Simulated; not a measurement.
# How the atoms of ZnSe vibrate

A single layer of ZnSe with a hexagonal cell, 0.2 Å from its lowest to its highest nuclei. Drawn is one of the zone-centre modes. The arrows give direction and relative size of each atom's displacement. Modes computed with PBEsol by linear response (a plane-wave cutoff of 420 eV and 9 × 9 × 1 k-points).

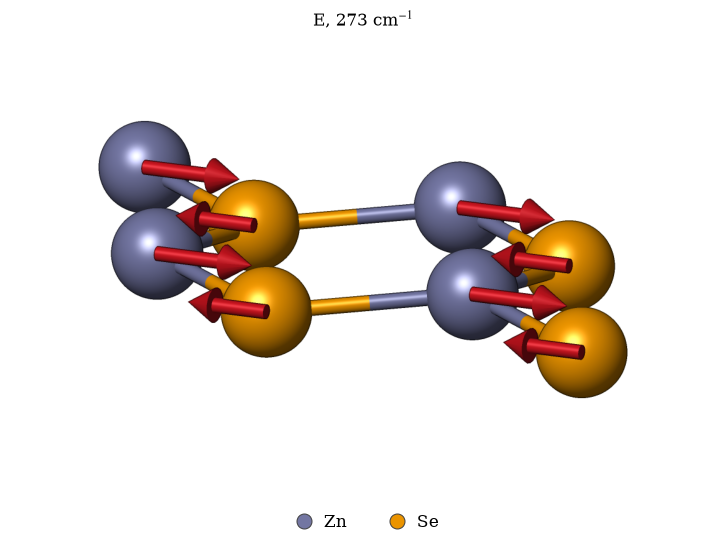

The E mode at 273 cm⁻¹ is twofold, so the motion can also point elsewhere; in it the Zn and Se atoms move against each other, Zn 1.2 times as far as Se, the inverse of their mass ratio.

Run time: 29 s on 4 threads of Arm Neoverse V2, shared host (DFPT phonons, PBEsol, ZnSe, 2 atoms, k-mesh 9×9×1, cutoff 420 eV).
